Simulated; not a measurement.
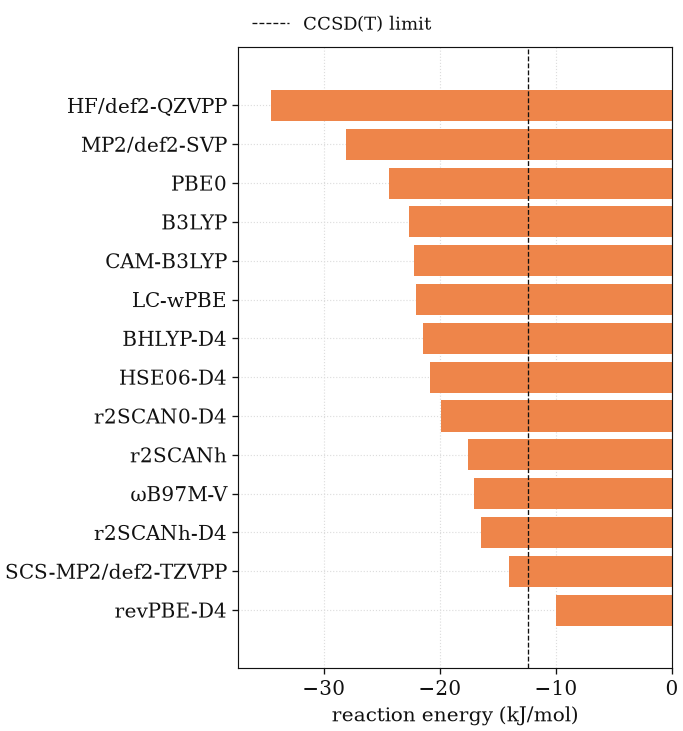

Electronic reaction energy of SbNH₄O ([NH2][SbH][OH]) + H₂ ([H][H]) → SbH₃O ([OH][SbH2]) + NH₃ (N) (SMILES in brackets) at several levels (functionals in def2-TZVPP unless a basis is named), isolated molecules at PBE0-D4 triple-zeta geometries, minima by their frequencies, no zero-point or thermal terms. The line is frozen-core CCSD(T) at the basis limit (MP2 extrapolated from triple and quadruple zeta, plus CCSD(T) less MP2 in a smaller set). No dispersion term is added to PBE0, B3LYP, CAM-B3LYP, LC-wPBE and r2SCANh. The distance of MP2/def2-SVP and SCS-MP2/def2-TZVPP to the limit includes basis error. Core potentials past Kr. The limit lies 6.6 kJ/mol from CCSD(T)/def2-TZVPP, so the line itself is uncertain by a part of that.

What do zero-point energy and temperature add?

Zero-point change 14.6 kJ/mol; at 298.15 K and 1 bar the CCSD(T) limit plus thermal terms gives an enthalpy of reaction of −0.6 and a free energy of −8.2 kJ/mol (harmonic PBE0-D4 modes, ideal gas).

Give the values.

```
             level  kJ/mol  less CCSD(T) limit
     HF/def2-QZVPP   −34.6               −22.2
      MP2/def2-SVP   −28.1               −15.7
              PBE0   −24.4               −11.9
             B3LYP   −22.6               −10.2
         CAM-B3LYP   −22.2                −9.8
           LC-wPBE   −22.1                −9.7
          BHLYP-D4   −21.4                −9.0
          HSE06-D4   −20.8                −8.4
        r2SCAN0-D4   −19.9                −7.5
           r2SCANh   −17.5                −5.1
           ωB97M-V   −17.1                −4.6
        r2SCANh-D4   −16.5                −4.0
SCS-MP2/def2-TZVPP   −14.0                −1.6
         revPBE-D4   −10.0                 2.4
     CCSD(T) limit   −12.4                 0.0
```

Note: outer-core shells are correlated without core-valence functions, which makes the correlated values less sure; spin-orbit coupling is left out, and with Sb it can shift these values.
